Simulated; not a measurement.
# Antimonene bilayer (AA) in a perpendicular field

What dipole does a perpendicular field induce in the antimonene bilayer (AA), and does the gap follow? A positive field points along +c.

Calculated with an electronic-structure code; plane-wave DFT, PBE-D3(BJ), built-in PAW, in the first sound run; inputs show where later runs differ.

## (1) Set-up

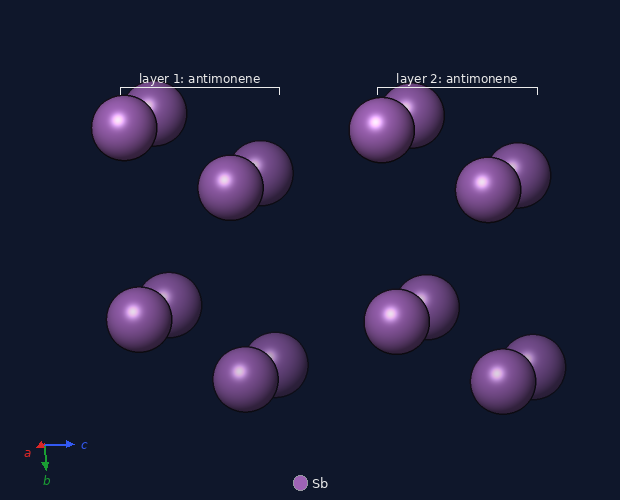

The starting structure, seen from the side, with the c axis across the page (antimony purple). 2×2×1 cells are drawn.

The cell holds 4 atoms: 4 Sb. Cell: a = 4.120 Å, b = 4.120 Å, c = 24.300 Å, α = 90.0°, β = 90.0°, γ = 120.0°. Regions: layer 1: antimonene, 2 atoms (2 Sb); layer 2: antimonene, 2 atoms (2 Sb). Vacuum lies along c.

## (2) Relaxing the slab

The starting cell is a guess, so the in-plane lattice and the atoms are relaxed first, with the slab cut off from its images along the normal. The program lengthens the vector along the normal by itself, so c and the volume that it reports differ from the typed ones.

File input.yaml:

```yaml
crystal:
  lattice:
    - [4.12, 0.0, 0.0]
    - [-2.06, 3.5680246636, 0.0]
    - [0.0, 0.0, 24.3]
  atoms:
    - { symbol: Sb, position: [0.6666666667, 0.3333333333, 0.3703703704] }
    - { symbol: Sb, position: [0.3333333333, 0.6666666667, 0.4382716049] }
    - { symbol: Sb, position: [0.6666666667, 0.3333333333, 0.5617283951] }
    - { symbol: Sb, position: [0.3333333333, 0.6666666667, 0.6296296296] }
  periodic: [true, true, false]
kpoints:
  mp_grid: { grid: [12, 12, 1] }
hamiltonian:
  xc: pbe
  dispersion: d3bj
scf:
  occupations: { method: fermi_dirac, width: 0.05 }
  convergence: { dr2_threshold: 1.0e-09 }
relax:
  f_tol: 0.004
  max_steps: 90
  cell: {}
output:
  write_potential: true
  write_density: true
  volumetric_format: npy
```

The run is started by

```bash
> dft run input.yaml --threads 4 --pin off --max-ram 6144MiB --backend cpu --events-out ev --progress --plain --runs-dir out
```

Numbers of over 12 decimals in the logs are rounded to 6 here.

Output:

```text
Warning: crystal.periodic: the lattice vector that does not repeat stood 0.000° off the slab's normal, 24.300 Å along it as the deck builds it. The run solves the slab on a vector along the normal, 36.400 Å long, with every atom where it was (on the deck's vector they left 18.00 Å outside them, and the widest stretch free of ions among them is 3.00 Å). A fractional position that the run reports is one of the run's ce [...]
Warning: relax.cell: scf.convergence.dr2_threshold = 1e-9 eV is looser than the 1.50551394508e-10 eV advised for a relaxation that steers and ends on the stress (1e-10 eV for each atom of the cell: 4, times the square of relax.cell.stress_2d_tol = 0.05 N/m over 16.3 Å (the atoms' height at the walk's start and 5 Å past either face), 3.067e-2 GPa, over a crystal's default 0.05). What an SCF threshold leaves in a stress goes as its square root, and in the free energy as the threshold itself, and one threshold admits the most on a small cell: [figures from the program's tests cut] Set scf.convergence.dr2_threshold to 1.50551394508e-10 eV or tighter. [rest of the remark cut]
crystal.periodic: the lattice vector that does not repeat stood 0.000° off the slab's normal, 24.300 Å along it as the deck builds it. The run solves the slab on a vector along the normal, 36.400 Å long, with every atom where it was (on the deck's vector they left 18.00 Å outside them, and the widest stretch free of ions among them is 3.00 Å). A fractional position that the run reports is one of the run's cell, which [...]
Engine: dft, aarch64-unknown-linux-gnu
Pseudopotentials: kind: paw
Pseudopotential: Sb, paw, valence charge 15, recommended cutoff 420 eV (normal), Sb.paw
Functional definition: PBE
  parameter kappa = 0.804
  parameter beta = 0.066725
  exchange = pbe_x(kappa = kappa, mu = beta*pi^2/3)
  correlation = pbe_c(beta = beta)
Crystal: 4 atoms, lattice volume = 535.090 Å³
Basis set: ecut = 420 eV, 10345 PW (Γ), exchange–correlation on 60×60×500 points (8 copies of the dense FFT grid, shifted against one another)
Bands: 36, of which v1, the nominal top of the filled ones, is band 30 counted from 1 (29 counted from 0)
Symmetry: 12 space group operations
Space group: P-3m1 (ITA 164), of the structure as read, at distance tolerance 8.1e-5 Å
k-points: 19 of 144
Non-local potential: Sb, projectors of the file, l = 0: 2, l = 1: 2, l = 2: 2, l = 3: 2
PAW form: soft (Blöchl's): semilocal exchange-correlation on the pseudo side does not see the compensation charge
PAW one-centre angular grid: Sb, 590 points (default); XC on 64 Gauss nodes
Initial density: superposition of atomic densities (neutral atoms: chi_scale 0, normalization atom), corrected by the library's trained network
Initial wavefunctions: pseudopotential atomic-orbital guess
Functional: x = pbe(κ = 0.804, μ = 0.219515), c = pbe(β = 0.066725)
SCF iter   1: F=—  HF=-25938.919850 eV  |F-HF|=—  |Δ(HF+E_count)|=         —  Δρ=7.76e-4  dr2=1.28e-2  ethr=1.77e-3  ⟨swp⟩=15.4  Hψ=4474  notcnv=0
preconditioner: auto → LDOS  [insulator: Δε(μ)=0.327 eV  Ē_g=7.318 eV  σ=0.050 eV  W_gap=0.91  n_scr=74 (ndim 8)  ℏωp=7.2 eV  f_vac=0.716  D(μ)=0.11/eV (n_scr^D=2)  ε∞_Penn≈2.0  β→1.0]
SCF iter   2: F=—  HF=-25938.925961 eV  |F-HF|=—  |Δ(HF+E_count)|=   6.11e-3  Δρ=1.18e-3  dr2=7.87e-2  ethr=2.13e-5  ⟨swp⟩=3.9  Hψ=1863  notcnv=0  defer=11
SCF iter   3: F=—  HF=-25938.917684 eV  |F-HF|=—  |Δ(HF+E_count)|=   8.28e-3  Δρ=4.02e-4  dr2=7.53e-3  ethr=2.13e-5  ⟨swp⟩=4.1  Hψ=1609  notcnv=0  defer=11
SCF iter   4: F=—  HF=-25938.916817 eV  |F-HF|=—  |Δ(HF+E_count)|=   8.68e-4  Δρ=8.58e-5  dr2=8.49e-5  ethr=1.25e-5  ⟨swp⟩=2.4  Hψ=796  notcnv=0  defer=11
SCF iter   5: F=—  HF=-25938.916771 eV  |F-HF|=—  |Δ(HF+E_count)|=   4.62e-5  Δρ=2.05e-5  dr2=5.20e-6  ethr=1.42e-7  ⟨swp⟩=3.3  Hψ=1442  notcnv=0  defer=11
SCF iter   6: F=—  HF=-25938.916751 eV  |F-HF|=—  |Δ(HF+E_count)|=   1.96e-5  Δρ=5.64e-6  dr2=1.79e-7  ethr=8.67e-9  ⟨swp⟩=3.0  Hψ=1427  notcnv=0  defer=11
SCF iter   7: F=—  HF=-25938.916751 eV  |F-HF|=—  |Δ(HF+E_count)|=   2.14e-7  Δρ=8.72e-7  dr2=5.23e-9  ethr=2.99e-10  ⟨swp⟩=3.4  Hψ=1541  notcnv=0  defer=11
SCF iter   8: F=-25938.916751 eV  HF=-25938.916751 eV  |F-HF|=9.20e-10  |Δ(HF+E_count)|=   1.49e-8  Δρ=1.90e-7  dr2=2.17e-10  ethr=1.67e-12  ⟨swp⟩=12.1  Hψ=5137  notcnv=0
SCF 1 converged in 8 iterations: F = -25938.916751 eV  dr2 = 2.17e-10
  greatest PAW one-centre occupation: 0.996 electrons in one spin orbital (limit 2), on the Sb atom at site 2 (counted from 0), in its partial waves of l = 2
relax step   1: F+E_penalty+E_count = -25938.91675117 eV  Δ(F+E_penalty+E_count) = +0.000e0 eV  max|allowed force component| = 1.270e-1 eV/Å  Δτ_max = 0.0000 Å  P = -0.954 N/m  Ω = 535.090 Å³  fix = [c, alpha, beta]  reactions: c -0.000 N/m  (8 SCF iters, accepted)
Crystal: 4 atoms, lattice volume = 526.865 Å³
Basis set: ecut = 420 eV, 10273 PW (Γ), exchange–correlation on 60×60×500 points (8 copies of the dense FFT grid, shifted against one another)
Initial density: handed on by an earlier stage of this run
Initial wavefunctions: those handed on with the density
iter 1 solved again at ethr=5.41e-5 eV; its pass at ethr=3.10e-3 eV (dr2=3.25e-2 eV) is discarded
SCF iter   1: F=—  HF=-25938.899387 eV  |F-HF|=—  |Δ(HF+E_count)|=         —  Δρ=3.41e-3  dr2=3.17e-2  ethr=5.41e-5  ⟨swp⟩=2.9  Hψ=4825  notcnv=0
preconditioner: auto → LDOS  [insulator: Δε(μ)=0.196 eV  Ē_g=7.487 eV  σ=0.050 eV  W_gap=0.70  n_scr=64 (ndim 8)  ℏωp=7.2 eV  f_vac=0.724  D(μ)=0.87/eV (n_scr^D=6)  ε∞_Penn≈1.9  β→1.0]
SCF iter   2: F=—  HF=-25938.900773 eV  |F-HF|=—  |Δ(HF+E_count)|=   1.39e-3  Δρ=5.80e-4  dr2=3.79e-3  ethr=5.29e-5  ⟨swp⟩=3.6  Hψ=1535  notcnv=0
SCF iter   3: F=—  HF=-25938.900152 eV  |F-HF|=—  |Δ(HF+E_count)|=   6.21e-4  Δρ=2.48e-4  dr2=2.13e-3  ethr=6.32e-6  ⟨swp⟩=3.3  Hψ=1459  notcnv=0
SCF iter   4: F=—  HF=-25938.899912 eV  |F-HF|=—  |Δ(HF+E_count)|=   2.40e-4  Δρ=1.27e-4  dr2=8.60e-5  ethr=3.55e-6  ⟨swp⟩=2.2  Hψ=865  notcnv=0
SCF iter   5: F=—  HF=-25938.899871 eV  |F-HF|=—  |Δ(HF+E_count)|=   4.07e-5  Δρ=3.39e-5  dr2=1.08e-5  ethr=1.43e-7  ⟨swp⟩=3.2  Hψ=1505  notcnv=0
SCF iter   6: F=—  HF=-25938.899865 eV  |F-HF|=—  |Δ(HF+E_count)|=   6.42e-6  Δρ=8.78e-6  dr2=3.78e-7  ethr=1.81e-8  ⟨swp⟩=3.4  Hψ=1351  notcnv=0
SCF iter   7: F=—  HF=-25938.899842 eV  |F-HF|=—  |Δ(HF+E_count)|=   2.30e-5  Δρ=1.38e-6  dr2=1.46e-8  ethr=6.30e-10  ⟨swp⟩=2.9  Hψ=1393  notcnv=0
SCF iter   8: F=-25938.899842 eV  HF=-25938.899842 eV  |F-HF|=1.35e-9  |Δ(HF+E_count)|=   2.82e-8  Δρ=2.68e-7  dr2=6.21e-10  ethr=1.67e-12  ⟨swp⟩=10.3  Hψ=5790  notcnv=0
[...]
SCF iter   1: F=—  HF=-25938.922997 eV  |F-HF|=—  |Δ(HF+E_count)|=         —  Δρ=2.73e-3  dr2=2.00e-2  ethr=3.55e-5  ⟨swp⟩=2.5  Hψ=4795  notcnv=0
preconditioner: auto → LDOS  [insulator: Δε(μ)=0.244 eV  Ē_g=7.375 eV  σ=0.050 eV  W_gap=0.81  n_scr=62 (ndim 8)  ℏωp=7.2 eV  f_vac=0.715  D(μ)=0.20/eV (n_scr^D=2)  ε∞_Penn≈2.0  β→1.0]
SCF iter   2: F=—  HF=-25938.925025 eV  |F-HF|=—  |Δ(HF+E_count)|=   2.03e-3  Δρ=5.48e-4  dr2=9.06e-3  ethr=3.34e-5  ⟨swp⟩=3.7  Hψ=1549  notcnv=0
SCF iter   3: F=—  HF=-25938.926256 eV  |F-HF|=—  |Δ(HF+E_count)|=   1.23e-3  Δρ=6.32e-4  dr2=2.46e-2  ethr=1.51e-5  ⟨swp⟩=3.8  Hψ=1562  notcnv=0  recentre
SCF iter   4: F=—  HF=-25938.923586 eV  |F-HF|=—  |Δ(HF+E_count)|=   2.67e-3  Δρ=1.02e-4  dr2=5.49e-4  ethr=1.51e-5  ⟨swp⟩=2.5  Hψ=921  notcnv=0
SCF iter   5: F=—  HF=-25938.923513 eV  |F-HF|=—  |Δ(HF+E_count)|=   7.38e-5  Δρ=2.64e-5  dr2=5.73e-6  ethr=9.15e-7  ⟨swp⟩=3.0  Hψ=937  notcnv=0
SCF iter   6: F=—  HF=-25938.923495 eV  |F-HF|=—  |Δ(HF+E_count)|=   1.80e-5  Δρ=7.64e-6  dr2=3.46e-7  ethr=9.55e-9  ⟨swp⟩=3.2  Hψ=1516  notcnv=0
SCF iter   7: F=—  HF=-25938.923495 eV  |F-HF|=—  |Δ(HF+E_count)|=   3.51e-7  Δρ=2.14e-6  dr2=3.00e-8  ethr=5.77e-10  ⟨swp⟩=3.3  Hψ=1257  notcnv=0
SCF iter   8: F=—  HF=-25938.923495 eV  |F-HF|=—  |Δ(HF+E_count)|=   4.22e-8  Δρ=4.83e-7  dr2=1.48e-9  ethr=5.00e-11  ⟨swp⟩=3.1  Hψ=1397  notcnv=0
SCF iter   9: F=-25938.923495 eV  HF=-25938.923495 eV  |F-HF|=4.77e-10  |Δ(HF+E_count)|=   4.15e-9  Δρ=9.41e-8  dr2=4.13e-11  ethr=1.67e-12  ⟨swp⟩=11.1  Hψ=4629  notcnv=0
SCF 3 converged in 9 iterations: F = -25938.923495 eV  dr2 = 4.13e-11
relax step   3: F+E_penalty+E_count = -25938.92349506 eV  Δ(F+E_penalty+E_count) = -6.744e-3 eV  max|allowed force component| = 1.463e-2 eV/Å  Δτ_max = 0.0323 Å  P = -0.429 N/m  Ω = 530.718 Å³  energy of the carried Pulay correction = +1.988e-4 eV  fix = [c, alpha, beta]  reactions: c -0.000 N/m  (9 SCF iters, accepted)
[...]
relax step   4: F+E_penalty+E_count = -25938.92553491 eV  Δ(F+E_penalty+E_count) = -2.040e-3 eV  max|allowed force component| = 5.246e-2 eV/Å  Δτ_max = 0.0205 Å  P = +0.075 N/m  Ω = 522.812 Å³  energy of the carried Pulay correction = +5.626e-4 eV  fix = [c, alpha, beta]  reactions: c +0.000 N/m  (8 SCF iters, accepted)
[...]
relax step   5: F+E_penalty+E_count = -25938.92599620 eV  Δ(F+E_penalty+E_count) = -4.613e-4 eV  max|allowed force component| = 1.138e-2 eV/Å  Δτ_max = 0.0049 Å  P = -0.019 N/m  Ω = 524.949 Å³  energy of the carried Pulay correction = +4.637e-4 eV  fix = [c, alpha, beta]  reactions: c -0.000 N/m  (7 SCF iters, accepted)
[...]
relax step   6: F+E_penalty+E_count = -25938.92602554 eV  Δ(F+E_penalty+E_count) = -2.934e-5 eV  max|allowed force component| = 2.530e-4 eV/Å  Δτ_max = 0.0039 Å  P = +0.003 N/m  Ω = 524.816 Å³  energy of the carried Pulay correction = +4.699e-4 eV  fix = [c, alpha, beta]  reactions: c +0.000 N/m  (6 SCF iters, accepted)
Initial wavefunctions: pseudopotential atomic-orbital guess (no wavefunctions were taken with the density)
iter 1 solved again at ethr=5.41e-7 eV; its pass at ethr=3.10e-3 eV (dr2=3.25e-4 eV) is discarded
SCF iter   1: F=—  HF=-25938.925550 eV  |F-HF|=—  |Δ(HF+E_count)|=         —  Δρ=8.99e-6  dr2=5.78e-8  ethr=5.41e-7  ⟨swp⟩=5.2  Hψ=6682  notcnv=0
eigensolver tolerance schedule: the retry pair's looser diagonalisation over-reported the residual by 5615.67 of it (diagonalisation noise at 49.45 of the residual, at the tolerance the schedule requests for it); recorded, not acted on — ethr = c·dr2/N_el stays at c = 1.0e-1
preconditioner: auto → LDOS  [insulator: Δε(μ)=0.229 eV  Ē_g=7.404 eV  σ=0.050 eV  W_gap=0.78  n_scr=64 (ndim 8)  ℏωp=7.2 eV  f_vac=0.715  D(μ)=0.21/eV (n_scr^D=2)  ε∞_Penn≈2.0  β→1.0]
SCF iter   2: F=—  HF=-25938.925525 eV  |F-HF|=—  |Δ(HF+E_count)|=   2.42e-5  Δρ=1.65e-6  dr2=3.15e-8  ethr=9.63e-11  ⟨swp⟩=5.2  Hψ=2187  notcnv=0
SCF iter   3: F=—  HF=-25938.925525 eV  |F-HF|=—  |Δ(HF+E_count)|=   9.21e-9  Δρ=8.49e-7  dr2=1.10e-8  ethr=5.24e-11  ⟨swp⟩=3.0  Hψ=1370  notcnv=0
SCF iter   4: F=—  HF=-25938.925525 eV  |F-HF|=—  |Δ(HF+E_count)|=  4.55e-10  Δρ=4.01e-7  dr2=7.36e-9  ethr=1.83e-11  ⟨swp⟩=3.8  Hψ=1556  notcnv=0
SCF iter   5: F=-25938.925525 eV  HF=-25938.925525 eV  |F-HF|=2.18e-11  |Δ(HF+E_count)|=  5.60e-10  Δρ=1.37e-7  dr2=3.39e-10  ethr=1.67e-12  ⟨swp⟩=14.2  Hψ=5361  notcnv=0
SCF 7 converged in 5 iterations: F = -25938.925525 eV  dr2 = 3.39e-10
relax step   7: F+E_penalty+E_count = -25938.92552542 eV  Δ(F+E_penalty+E_count) = +5.001e-4 eV  max|allowed force component| = 3.009e-4 eV/Å  Δτ_max = 0.0000 Å  P = +0.005 N/m  Ω = 524.816 Å³  fix = [c, alpha, beta]  reactions: c +0.000 N/m  stress off target by 5.36e-3 N/m on what of the cell is left free  SCF on the basis re-selected at this cell (its energy is not comparable with the rows above)  (5 SCF iters)
basis re-selected at this cell: Δ(F+E_penalty+E_count) = +5.001e-4 eV, ΔP = +0.002 N/m vs the last step (what re-selecting the basis moved, of the pressure what is left beyond the Pulay correction that the steps carried, after the strain that the cell walked since its last selection, with what the two solves' SCF thresholds leave and, on support functions, any second-order correction that the steps lacked; it is no m [...]
SCF converged after 5 iterations
Free energy (F): -25938.925525 eV
Harris-Foulkes:  -25938.925525 eV  (|F-HF|=2.18e-11)
Internal energy: -25938.923302 eV  (E = F + TS)
E sigma→0 (E₀):  -25938.924414 eV
Entropy (-TS):   -0.002224 eV (-0.556 meV/atom)
Fermi energy:    -4.190862 eV
--- Per-component energies (eV) ---
  E_band       = -1518.662081
  E_kinetic    = 826.678185
  E_local      = -147477.724158  (includes V_loc(G=0)·N_el)
  E_nonlocal   = 1448.527908
  E_hartree    = 73021.995408
  E_xc         = -552.502946
  E_vxc        = -383.063455  (∫ρ·V_xc dr)
  E_paw        = -18300.980207  (= ΣΔE_a)
  E_vpaw       = -1977.068378  (= ΣTr[D̂ρ^β])
  E_aug_tail   = -0.000006  (compensation charges beyond the density's cutoff)
  E_ewald      = 65096.371055
  E_disp       = -1.288540  (pairwise vdW)
  E_smearing   = -0.002224  (= −TS)
  E_closure    = 0.000000  (closes the sum)
  Σ components = -25938.925525   (vs F -25938.925525, Δ=0.00e0)
--- Forces (eV/Å), atoms counted from 1 ---
  atom   1  Sb     0.00000000    -0.00000000    -0.00024646
  atom   2  Sb    -0.00000000     0.00000000     0.00030093
  atom   3  Sb     0.00000000    -0.00000000    -0.00030093
  atom   4  Sb    -0.00000000     0.00000000     0.00024646
  max |Σ_I F_I| component: 0.00e0 eV/Å
--- 2D stress c σ (N/m, compression-positive) ---
        0.005365      -0.000000       0.000000
       -0.000000       0.005365       0.000000
        0.000000       0.000000       0.000000
  P = ½ c Tr σ = 0.0054 N/m
--- Band table (eV; the first three rows and the last of 19) ---
  k-point 0: bands = [... 26 lower, -4.9119, -4.6744, -4.6744, -4.5831, -3.2351, -2.2042, -2.0786, -2.0786, ... 2 higher]
  k-point 1: bands = [... 26 lower, -5.4044, -5.0948, -4.8444, -4.3444, -2.7255, -2.3681, -2.1533, -1.9634, ... 2 higher]
  k-point 2: bands = [... 26 lower, -5.8160, -5.4959, -5.2237, -4.5177, -3.1863, -2.6197, -1.7764, -1.6681, ... 2 higher]
  k-point 18: bands = [... 26 lower, -7.3676, -7.3676, -6.1760, -6.1760, -4.1152, -2.7720, -1.8803, -1.8803, ... 2 higher]
  the weakly bound empty levels are not read free of the cell's end (no_gap_told)
--- Relaxed structure (6 steps of the walk, 5 accepted, 1 SCFs on fresh bases) ---
  F+E_penalty+E_count = -25938.92552542 eV   max|allowed force component| = 3.009e-4 eV/Å   (the final SCF, on the basis selected at the relaxed cell)
  cell:  # Å, volume = 524.8159 Å³
    - [4.080257, 0, 0]
    - [-2.040128, 3.533606, 0]
    - [0, 0, 36.400000]
  atoms:
    - { symbol: Sb, position: [0.666667, 0.333333, 0.247628] }
    - { symbol: Sb, position: [0.333333, 0.666667, 0.292985] }
    - { symbol: Sb, position: [0.666667, 0.333333, 0.374597] }
    - { symbol: Sb, position: [0.333333, 0.666667, 0.419954] }
```

It took 43 s on 4 threads of Arm Neoverse V2, shared host; peak memory 1 GiB; 2.8 min of CPU time.

Relaxation path:

| step | energy less that of the first step (eV) | largest force component (eV/Å) | volume (Å³) |
| --- | --- | --- | --- |
| 1 | 0.0000 | 0.1270 | 535.09 |
| 2 | 0.0169 | 0.2525 | 526.87 |
| 3 | -0.0067 | 0.0146 | 530.72 |
| 4 | -0.0088 | 0.0525 | 522.81 |
| 5 | -0.0092 | 0.0114 | 524.95 |
| 6 | -0.0093 | 0.0003 | 524.82 |
| 7* | -0.0088 | 0.0003 | 524.82 |

Relaxation steps marked * repeat the geometry before them on a plane-wave basis chosen anew for their cell, so energy and pressure can jump there. Relaxation step 2 was tried and not accepted.

The run keeps the 12 symmetry operations that it works with, so distortions that break them were not tested.

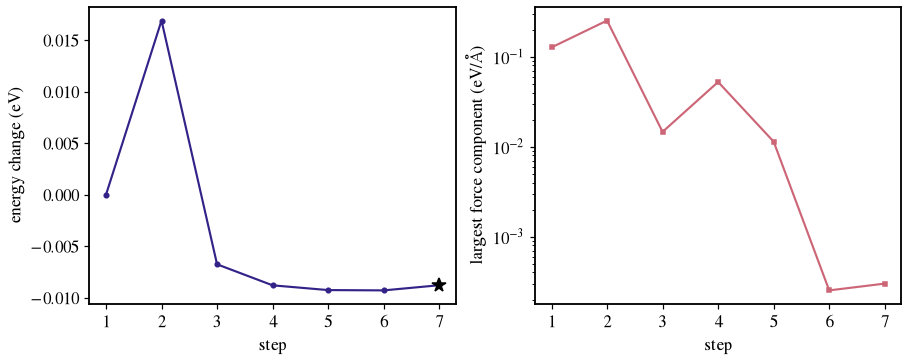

Energy and largest force along the relaxation. Stars mark steps on a basis chosen anew.

| cell as run | before | after | change |
| --- | --- | --- | --- |
| a (Å) | 4.120 | 4.080 | -1.0 % |
| b (Å) | 4.120 | 4.080 | -1.0 % |

The atoms that moved most (Å, along periodic axes as changes of fractional coordinates times the final cell, across vacuum about the mean position):

| atom | dx | dy | dz | length |
| --- | --- | --- | --- | --- |
| Sb3 | 0.000 | 0.000 | -0.015 | 0.015 |
| Sb2 | 0.000 | 0.000 | 0.015 | 0.015 |
| Sb1 | 0.000 | 0.000 | 0.014 | 0.014 |
| Sb4 | 0.000 | 0.000 | -0.014 | 0.014 |

Final coordinates:

```cif
data_structure
_symmetry_space_group_name_H-M 'P 1'
_symmetry_Int_Tables_number 1
_cell_length_a 4.0803
_cell_length_b 4.0803
_cell_length_c 36.4000
_cell_angle_alpha 90.000
_cell_angle_beta 90.000
_cell_angle_gamma 120.000
_cell_volume 524.82
loop_
_atom_site_label
_atom_site_type_symbol
_atom_site_fract_x
_atom_site_fract_y
_atom_site_fract_z
_atom_site_occupancy
Sb1 Sb 0.66667 0.33333 0.24763 1
Sb2 Sb 0.33333 0.66667 0.29299 1
Sb3 Sb 0.66667 0.33333 0.37460 1
Sb4 Sb 0.33333 0.66667 0.41995 1
```

Numbers from this step:

- energy at zero smearing: -25938.9244 eV

The lattice constant a goes from 4.120 to 4.080 Å.

[end of part 1 of 4]

[Logs are printed without paths, hosts, clocks, repeated set-up lines and the standing remarks that a program may print on its own settings, such as how far it seeks lower states.]

[Hosts, paths, dates, database ids (printed as entryN), source tags and the programs' standing remarks are cut or masked in the printed files.]

[Maps of the electrostatic potential energy from the program leave out the sawtooth potential of an applied field or a dipole correction, so their vacuum need not be flat; planar profiles and work functions include it.]
